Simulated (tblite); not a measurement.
## Geometry relaxation of C₅H₁₁NSi₃ (part 1 of 4)

The run: geometry relaxation of C₅H₁₁NSi₃. Method and program: GFN2-xTB geometry optimisation, gas phase (tblite 0.8.0).

It belongs to a series of runs on one base structure; here: H on Si replaced by CH2SiH3.

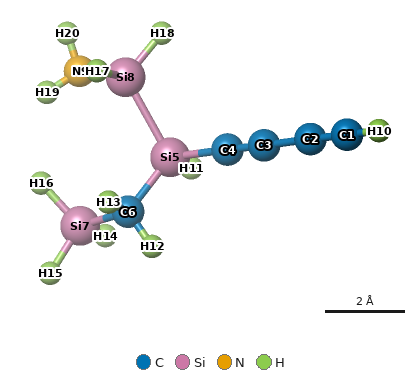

Figure 1. The starting structure (ball-and-stick view, seen at a tilt; atoms are numbered from 1 in the order of the input).

Input:
```
{"job": {"kind": "relax", "xc": "GFN2-xTB", "basis": "xTB"}, "charge": 0, "multiplicity": 1}
C      5.752900    -0.950200    -0.026500
C      4.551000    -0.817900    -0.144300
C      3.040300    -0.665600    -0.271400
C      1.842000    -0.528200    -0.391700
Si    -0.021200    -0.338300    -0.541100
C     -0.877900    -1.285100     0.796500
Si    -2.676400    -1.338000     0.426800
Si    -0.466700     1.961800    -0.406600
N     -2.056800     2.389300    -0.837100
H      6.794800    -1.059800     0.074200
H     -0.415700    -0.861300    -1.887900
H     -0.476500    -2.306300     0.843200
H     -0.690600    -0.827900     1.787200
H     -2.952000    -1.869100    -0.930300
H     -3.348700    -2.224200     1.411900
H     -3.288500     0.003900     0.606800
H     -0.302700     2.437800     0.982800
H      0.410200     2.728700    -1.306900
H     -2.710900     2.154600    -0.085200
H     -2.111700     3.406600    -0.924400
```

The first line tells a small driver script what to run in tblite; the rest is the geometry in Å.

Hardware: 1 CPU thread, shared host.

Command:
```bash
OMP_NUM_THREADS=1 python <driver script> task.json out
```

What the program printed:
```
step      E/eV     max force
  0    -659.86704    4.169
  1    -660.17818    4.542
  2    -660.36301    1.790
  3    -660.45082    1.099
  4    -660.50677    1.705
  5    -660.50990    2.497
  6    -660.54404    0.444
  7    -660.55944    0.341
  8    -660.58241    0.819
  9    -660.60173    0.707
 10    -660.62531    0.346
 11    -660.64193    0.288
 12    -660.65168    0.309
 13    -660.65710    0.197
 14    -660.66132    0.126
 15    -660.66480    0.169
 16    -660.66783    0.151
 17    -660.67058    0.141
 18    -660.67323    0.125
 19    -660.67577    0.124
 20    -660.67813    0.154
 21    -660.68024    0.120
 22    -660.68235    0.131
 23    -660.68488    0.140
 24    -660.68777    0.154
 25    -660.69016    0.120
 26    -660.69168    0.081
 27    -660.69286    0.077
 28    -660.69440    0.122
 29    -660.69662    0.155
 30    -660.69894    0.124
 31    -660.70049    0.071
 32    -660.70127    0.057
 33    -660.70189    0.081
 34    -660.70264    0.082
 35    -660.70321    0.064
 36    -660.70352    0.049
 37    -660.70373    0.050
 38    -660.70400    0.053
 39    -660.70442    0.075
 40    -660.70491    0.077
 41    -660.70528    0.045
 42    -660.70549    0.036
 43    -660.70565    0.028
 44    -660.70582    0.043
 45    -660.70603    0.044
 46    -660.70625    0.042
 47    -660.70648    0.045
 48    -660.70668    0.033
 49    -660.70682    0.023
 50    -660.70693    0.027
 51    -660.70706    0.033
 52    -660.70725    0.039
 53    -660.70750    0.036
 54    -660.70771    0.030
 55    -660.70784    0.034
 56    -660.70796    0.025
 57    -660.70812    0.036
 58    -660.70832    0.037
 59    -660.70857    0.040
 60    -660.70876    0.037
 61    -660.70890    0.023
 62    -660.70904    0.024
 63    -660.70915    0.019
 64    -660.70925    0.026
 65    -660.70937    0.032
 66    -660.70953    0.030
 67    -660.70972    0.033
 68    -660.70986    0.024
 69    -660.70998    0.029
 70    -660.71014    0.043
 71    -660.71038    0.049
 72    -660.71061    0.035
 73    -660.71075    0.028
 74    -660.71083    0.028
 75    -660.71093    0.036
 76    -660.71111    0.051
 77    -660.71136    0.053
 78    -660.71159    0.033
 79    -660.71175    0.031
 80    -660.71187    0.030
 81    -660.71204    0.051
 82    -660.71230    0.059
 83    -660.71262    0.044
 84    -660.71282    0.027
 85    -660.71293    0.027
 86    -660.71309    0.031
 87    -660.71337    0.046
 88    -660.71374    0.046
 89    -660.71402    0.030
 90    -660.71416    0.022
 91    -660.71424    0.018
 92    -660.71435    0.023
 93    -660.71455    0.038
 94    -660.71481    0.049
 95    -660.71500    0.042
 96    -660.71510    0.028
 97    -660.71515    0.020
 98    -660.71521    0.025
 99    -660.71531    0.037
100    -660.71546    0.043
101    -660.71559    0.027
102    -660.71564    0.018
103    -660.71569    0.018
104    -660.71575    0.020
105    -660.71584    0.053
106    -660.71597    0.054
107    -660.71611    0.025
108    -660.71630    0.025
109    -660.71639    0.027
110    -660.71653    0.027
111    -660.71663    0.019
112    -660.71671    0.028
113    -660.71678    0.057
114    -660.71689    0.034
115    -660.71702    0.029
116    -660.71717    0.023
117    -660.71723    0.020
118    -660.71734    0.021
119    -660.71743    0.023
120    -660.71754    0.022
121    -660.71764    0.022
122    -660.71772    0.019
123    -660.71777    0.019
124    -660.71780    0.016
125    -660.71784    0.014
126    -660.71789    0.018
127    -660.71793    0.015
128    -660.71796    0.011
129    -660.71797    0.013
130    -660.71800    0.018
131    -660.71805    0.021
132    -660.71812    0.028
133    -660.71819    0.026
134    -660.71825    0.016
135    -660.71827    0.011
136    -660.71830    0.010
137    -660.71832    0.013
138    -660.71836    0.018
139    -660.71840    0.022
140    -660.71846    0.020
141    -660.71850    0.013
142    -660.71853    0.015
143    -660.71856    0.015
144    -660.71860    0.016
145    -660.71865    0.015
146    -660.71869    0.013
147    -660.71873    0.016
148    -660.71878    0.020
149    -660.71885    0.027
150    -660.71896    0.026
151    -660.71908    0.030
152    -660.71920    0.025
153    -660.71928    0.025
154    -660.71937    0.026
155    -660.71945    0.024
156    -660.71955    0.027
157    -660.71965    0.018
158    -660.71972    0.025
159    -660.71979    0.019
160    -660.71985    0.018
161    -660.71988    0.013
162    -660.71991    0.013
163    -660.71993    0.012
164    -660.71996    0.010
165    -660.71998    0.012
166    -660.72001    0.014
167    -660.72003    0.017
168    -660.72005    0.017
169    -660.72007    0.010
```

Trajectory as extended XYZ (Å, eV, eV/Å), 40 of the 170 frames kept, from step=0 to step=169:
```
20
Properties=species:S:1:pos:R:3:forces:R:3 step=0 energy=-659.86704
C     5.7529   -0.9502   -0.0265   -1.6800   0.1840  -0.1540
C     4.5510   -0.8179   -0.1443   -2.9410   0.2910  -0.1960
C     3.0403   -0.6656   -0.2714    4.1380  -0.4040   0.3050
C     1.8420   -0.5282   -0.3917    0.0480  -0.1600   0.0290
Si   -0.0212   -0.3383   -0.5411    0.9550   1.3320  -1.2250
C    -0.8779   -1.2851    0.7965    0.9180  -0.6050   1.1840
Si   -2.6764   -1.3380    0.4268   -1.9030  -0.2860   0.0560
Si   -0.4667    1.9618   -0.4066    1.4460  -0.7300   0.3500
N    -2.0568    2.3893   -0.8371   -1.2300   0.8250   0.3480
H     6.7948   -1.0598    0.0742   -0.1670   0.0170  -0.0300
H    -0.4157   -0.8613   -1.8879    0.2250  -0.0710   0.3280
H    -0.4765   -2.3063    0.8432   -0.0890   0.1850   0.0990
H    -0.6906   -0.8279    1.7872   -0.0630  -0.2440  -0.4290
H    -2.9520   -1.8691   -0.9303    0.0810   0.1790   0.3160
H    -3.3487   -2.2242    1.4119    0.1000   0.1320  -0.2060
H    -3.2885    0.0039    0.6068    0.1500  -0.2650  -0.1240
H    -0.3027    2.4378    0.9828    0.3370   0.0440   0.0580
H     0.4102    2.7287   -1.3069   -0.0840  -0.0140   0.1290
H    -2.7109    2.1546   -0.0852    0.0320  -0.0280  -0.5890
H    -2.1117    3.4066   -0.9244   -0.2710  -0.3810  -0.2500
20
Properties=species:S:1:pos:R:3:forces:R:3 step=4 energy=-660.50677
C     5.6670   -0.9405   -0.0340    1.0980  -0.1180   0.1090
C     4.4842   -0.8127   -0.1449   -1.6900   0.1770  -0.1370
C     3.1260   -0.6715   -0.2693   -0.5980   0.0700  -0.0790
C     1.9129   -0.5456   -0.3871    0.4640  -0.1120   0.0010
Si    0.0595   -0.3000   -0.5728    0.1250  -0.0230   0.0730
C    -0.8643   -1.2876    0.7926    0.3110  -0.0650   0.1240
Si   -2.7256   -1.3502    0.4389    0.0900  -0.0380   0.0590
Si   -0.4346    1.9509   -0.3927    0.2960  -0.0070   0.1570
N    -2.0531    2.4022   -0.8190   -0.2880   0.3110   0.2480
H     6.7050   -1.0502    0.0645    0.0120  -0.0020  -0.0050
H    -0.3951   -0.8688   -1.8708    0.2880  -0.0330   0.1440
H    -0.4714   -2.3131    0.8536   -0.0910   0.2840  -0.0280
H    -0.6874   -0.8361    1.7838   -0.0340  -0.1470  -0.3730
H    -2.9515   -1.8597   -0.9165   -0.0480   0.0380   0.0530
H    -3.3579   -2.2310    1.4135   -0.1290  -0.1080   0.0800
H    -3.2862   -0.0047    0.5984   -0.0490  -0.0070  -0.0410
H    -0.2704    2.4399    0.9890    0.3230   0.0130   0.0880
H     0.4083    2.7330   -1.2999    0.0110   0.0890   0.0320
H    -2.7331    2.1479   -0.1062    0.0370  -0.0360  -0.3660
H    -2.1374    3.4086   -0.9446   -0.1260  -0.2860  -0.1410
20
Properties=species:S:1:pos:R:3:forces:R:3 step=9 energy=-660.60173
C     5.6327   -0.9367   -0.0357    0.7000  -0.0740   0.0670
C     4.4427   -0.8092   -0.1442   -0.5130   0.0560  -0.0660
C     3.0955   -0.6669   -0.2767    0.1760  -0.0320   0.0330
C     1.8923   -0.5591   -0.3983    0.1000  -0.0330   0.0240
Si    0.0782   -0.2911   -0.5614   -0.4040   0.2650  -0.0730
C    -0.8430   -1.2840    0.7738   -0.2850  -0.0540   0.0220
Si   -2.7120   -1.3602    0.4582   -0.1590  -0.0330   0.0070
Si   -0.4083    1.9635   -0.3665   -0.0510   0.1630   0.0560
N    -2.0332    2.4162   -0.7872    0.0730  -0.0340   0.0140
H     6.6794   -1.0477    0.0608   -0.3150   0.0330  -0.0240
H    -0.3284   -0.8804   -1.8444    0.1110  -0.0910  -0.1520
H    -0.4688   -2.2974    0.8494    0.1570  -0.2180  -0.0920
H    -0.6817   -0.8458    1.7509    0.1020   0.1670   0.2310
H    -2.9612   -1.8508   -0.9013   -0.0160  -0.0040   0.0580
H    -3.3803   -2.2487    1.4244    0.0780   0.0690  -0.0650
H    -3.2935   -0.0134    0.5892    0.0250  -0.0900   0.0200
H    -0.1906    2.4439    1.0118    0.2400   0.0130   0.0590
H     0.4111    2.7543   -1.2913   -0.0030   0.0450   0.0520
H    -2.7626    2.1275   -0.1527   -0.0180  -0.1100  -0.0870
H    -2.1733    3.3965   -0.9826   -0.0010  -0.0390  -0.0840
20
Properties=species:S:1:pos:R:3:forces:R:3 step=13 energy=-660.65710
C     5.6107   -0.9341   -0.0361   -0.1950   0.0190  -0.0200
C     4.4157   -0.8076   -0.1469    0.0800  -0.0260  -0.0180
C     3.0705   -0.6659   -0.2791   -0.0400  -0.0120   0.0210
C     1.8651   -0.5695   -0.4031   -0.0500   0.1120   0.0880
Si    0.0399   -0.2540   -0.5608    0.1050  -0.1360  -0.0280
C    -0.8565   -1.2918    0.7755    0.0600   0.0470   0.0460
Si   -2.7227   -1.3750    0.4749    0.0030  -0.0070  -0.0300
Si   -0.3914    2.0064   -0.3302    0.0190   0.0080   0.0280
N    -2.0115    2.4265   -0.7569   -0.0090  -0.0310  -0.0690
H     6.6473   -1.0444    0.0580    0.0630  -0.0030   0.0150
H    -0.2496   -0.9049   -1.8499   -0.0640   0.0240  -0.1110
H    -0.4457   -2.3028    0.8259   -0.0150   0.1030  -0.0480
H    -0.6631   -0.8347    1.7477   -0.0200  -0.0680   0.0390
H    -2.9751   -1.8470   -0.8829   -0.0340  -0.0740  -0.0780
H    -3.3904   -2.2571    1.4286   -0.0210  -0.0500   0.0800
H    -3.2989   -0.0318    0.5874   -0.0370   0.0530   0.0700
H    -0.0737    2.4514    1.0428    0.0790   0.0500   0.0040
H     0.4141    2.7846   -1.2743    0.0090   0.0670   0.0280
H    -2.7870    2.0867   -0.2124    0.0320  -0.1030   0.0050
H    -2.2029    3.3758   -1.0318    0.0340   0.0260  -0.0210
20
Properties=species:S:1:pos:R:3:forces:R:3 step=17 energy=-660.67058
C     5.6001   -0.9336   -0.0373    0.0770  -0.0150   0.0050
C     4.4067   -0.8107   -0.1529   -0.0530  -0.0040   0.0110
C     3.0609   -0.6683   -0.2745    0.0140   0.0080   0.0060
C     1.8570   -0.5491   -0.3838    0.0100   0.0280   0.0330
Si    0.0371   -0.2605   -0.5697   -0.0770   0.1150  -0.0280
C    -0.8578   -1.2833    0.7805   -0.0530   0.0140  -0.0750
Si   -2.7286   -1.3802    0.4735   -0.0100  -0.0040   0.0250
Si   -0.3842    2.0140   -0.3202    0.0390  -0.0580  -0.0460
N    -2.0064    2.4209   -0.7639    0.0870  -0.0450   0.0040
H     6.6397   -1.0429    0.0592   -0.0520   0.0070  -0.0070
H    -0.2471   -0.9037   -1.8746   -0.0260   0.0680   0.0600
H    -0.4408   -2.2898    0.8106   -0.0150  -0.0100   0.0010
H    -0.6622   -0.8435    1.7607   -0.0250  -0.0260  -0.0350
H    -2.9846   -1.8615   -0.8898   -0.0010  -0.0020   0.0850
H    -3.3918   -2.2644    1.4411    0.0420   0.0310  -0.0350
H    -3.3061   -0.0306    0.6029    0.0020  -0.0740   0.0260
H    -0.0317    2.4642    1.0483   -0.0090   0.0130  -0.0680
H     0.4157    2.8057   -1.2623   -0.0080   0.0260   0.0420
H    -2.7799    2.0581   -0.2281    0.0620   0.0040  -0.0540
H    -2.2012    3.3702   -1.0435   -0.0040  -0.0770   0.0530
20
Properties=species:S:1:pos:R:3:forces:R:3 step=22 energy=-660.68235
C     5.5877   -0.9357   -0.0392    0.0090  -0.0070   0.0040
C     4.3934   -0.8161   -0.1516   -0.0290   0.0130   0.0260
C     3.0480   -0.6660   -0.2681   -0.0110   0.0210   0.0120
C     1.8453   -0.5196   -0.3571    0.0140  -0.0280  -0.0340
Si    0.0261   -0.2415   -0.5766    0.0290  -0.0510   0.0650
C    -0.8683   -1.2761    0.7662    0.0570  -0.0220  -0.0120
Si   -2.7354   -1.3868    0.4801    0.0120  -0.0050   0.0150
Si   -0.3600    2.0182   -0.3203    0.0240   0.0450  -0.0190
N    -1.9792    2.3999   -0.7733   -0.0500  -0.0130  -0.0440
H     6.6264   -1.0407    0.0586   -0.0080  -0.0080  -0.0100
H    -0.2536   -0.8792   -1.8817   -0.0170   0.0480   0.0250
H    -0.4433   -2.2792    0.7896   -0.0150  -0.0450  -0.0450
H    -0.6712   -0.8565    1.7544   -0.0100   0.0510  -0.0340
H    -2.9968   -1.8778   -0.8717   -0.0320  -0.0180  -0.0360
H    -3.3825   -2.2686    1.4489   -0.0150  -0.0660   0.0660
H    -3.3171   -0.0486    0.6272   -0.0500   0.0470   0.0080
H     0.0077    2.4800    1.0325   -0.0140   0.0220   0.0700
H     0.4205    2.8390   -1.2423    0.0830   0.0570  -0.0840
H    -2.7558    2.0208   -0.2587   -0.0040  -0.0970   0.0270
H    -2.1970    3.3451   -1.0405    0.0280   0.0530  -0.0010
20
Properties=species:S:1:pos:R:3:forces:R:3 step=26 energy=-660.69168
C     5.5760   -0.9394   -0.0400    0.0400  -0.0010   0.0160
C     4.3812   -0.8171   -0.1404    0.0160   0.0290   0.0090
C     3.0388   -0.6576   -0.2581    0.0230  -0.0030   0.0280
C     1.8380   -0.5033   -0.3450   -0.0030  -0.0560  -0.0410
Si    0.0240   -0.2269   -0.5674   -0.0270   0.0380  -0.0550
C    -0.8727   -1.2810    0.7525   -0.0360   0.0290  -0.0050
Si   -2.7440   -1.3943    0.4903   -0.0390  -0.0240   0.0040
Si   -0.3338    2.0409   -0.3294    0.0190  -0.0120  -0.0090
N    -1.9627    2.3769   -0.7920    0.0430   0.0310   0.0010
H     6.6148   -1.0417    0.0548    0.0080  -0.0210  -0.0070
H    -0.2684   -0.8410   -1.8790    0.0020   0.0210  -0.0070
H    -0.4497   -2.2861    0.7597   -0.0020   0.0260   0.0320
H    -0.6813   -0.8528    1.7370    0.0470  -0.0530   0.0350
H    -3.0155   -1.8947   -0.8574   -0.0400   0.0080  -0.0150
H    -3.3723   -2.2857    1.4687    0.0150  -0.0170   0.0230
H    -3.3387   -0.0588    0.6504   -0.0100  -0.0180  -0.0070
H     0.0291    2.4980    1.0290   -0.0320   0.0400   0.0280
H     0.4458    2.8797   -1.2457    0.0030  -0.0220  -0.0150
H    -2.7284    1.9659   -0.2811    0.0490   0.0040  -0.0380
H    -2.1855    3.3297   -1.0306   -0.0770  -0.0010   0.0240
20
Properties=species:S:1:pos:R:3:forces:R:3 step=30 energy=-660.69894
C     5.5766   -0.9414   -0.0350   -0.1070   0.0190   0.0020
C     4.3815   -0.8074   -0.1277    0.0560  -0.0060   0.0170
C     3.0372   -0.6514   -0.2421   -0.0300   0.0030  -0.0130
C     1.8352   -0.5143   -0.3538    0.0100  -0.0180  -0.0130
Si    0.0197   -0.2110   -0.5710    0.0810  -0.0590   0.0730
C    -0.8833   -1.2760    0.7429    0.0140  -0.0100   0.0460
Si   -2.7601   -1.4065    0.4984    0.0400   0.0100  -0.0020
Si   -0.3092    2.0582   -0.3364   -0.0120   0.0910   0.0810
N    -1.9406    2.3730   -0.8070   -0.0190   0.0430   0.0180
H     6.6146   -1.0510    0.0495    0.0440  -0.0160   0.0020
H    -0.2813   -0.8074   -1.8826   -0.0180  -0.0230  -0.0860
H    -0.4571   -2.2817    0.7478   -0.0160   0.0450  -0.0440
H    -0.6739   -0.8661    1.7338   -0.0290  -0.0030  -0.0220
H    -3.0434   -1.9028   -0.8528   -0.0230   0.0210   0.0630
H    -3.3603   -2.3051    1.4918    0.0210   0.0190  -0.0290
H    -3.3589   -0.0710    0.6632   -0.0080  -0.0530  -0.0040
H     0.0266    2.5235    1.0345   -0.0230   0.0030  -0.0990
H     0.4671    2.8988   -1.2570   -0.0120  -0.0450   0.0340
H    -2.6931    1.9268   -0.3059    0.0340  -0.0210  -0.0370
H    -2.2023    3.3237   -1.0142   -0.0040   0.0000   0.0100
```

The GFN2-xTB geometry optimisation behind this (20 atoms in its input) took 3.2 s (wall time) on one thread of Arm Neoverse N1, with a peak memory of 0.18 GiB. The machine was shared, so the time is rough.
